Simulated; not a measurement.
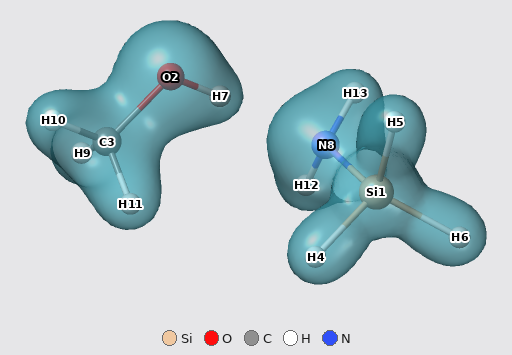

The picture shows: H5NSi···CH4O. Isosurface of the electron density at 0.5 e/Å³ (cyan), seen at an oblique angle.

The product side of a reaction path; geometry: PBE0-D4/def2-TZVP.

The calculation used an electronic-structure code, RKS PBE0-D4/def2-TZVPP.

The calculation's input:

```
crystal:
  periodic: [false, false, false]
  atoms:
    - {symbol: Si, position_ang: [-0.513226, 1.619367, 1.072090]}
    - {symbol: O, position_ang: [0.351809, -0.631476, -1.644860]}
    - {symbol: C, position_ang: [-0.268727, -1.847454, -1.324507]}
    - {symbol: H, position_ang: [-1.614111, 0.625496, 1.104475]}
    - {symbol: H, position_ang: [-0.641878, 2.521905, -0.096134]}
    - {symbol: H, position_ang: [-0.590505, 2.438109, 2.315840]}
    - {symbol: H, position_ang: [0.644603, -0.213886, -0.817848]}
    - {symbol: N, position_ang: [0.975990, 0.738261, 0.881423]}
    - {symbol: H, position_ang: [0.421706, -2.563559, -0.856856]}
    - {symbol: H, position_ang: [-0.631366, -2.293090, -2.252739]}
    - {symbol: H, position_ang: [-1.131507, -1.717668, -0.656157]}
    - {symbol: H, position_ang: [1.190511, 0.041415, 1.581088]}
    - {symbol: H, position_ang: [1.806600, 1.282678, 0.693983]}
basis:
  gaussian: {orbitals: def2-TZVPP}
hamiltonian: {xc: pbe0, dispersion: d4}
output: {orbitals: {seedname: orbitals}}
```

Launched as:

```sh
dft run in.yaml --threads 4 --pin off --events-out ev --progress --plain --max-ram 9574MiB
```

> Which contacts does the surface bridge?

At this value the surface falls into two separate pieces. It bridges the sampled C–O (1.40 Å), Si–N (1.74 Å) and O–H (0.97 Å) contacts, where the density stays above the isovalue. It is pinched off along the sampled N···H (1.98 Å) contacts. On the grid the lowest density along these lines, outside the cores, is 0.2 e/Å³ (N···H, 1.98 Å), 1.8 e/Å³ (C–O, 1.40 Å), 0.89 e/Å³ (Si–N, 1.74 Å) and 2.4 e/Å³ (O–H, 0.97 Å).

The PBE0-D4/def2-TZVPP run behind this (13 atoms in its input) took 2.1 s (wall time) on 4 threads of Arm Neoverse V2. The host was shared, and the program was a development build.
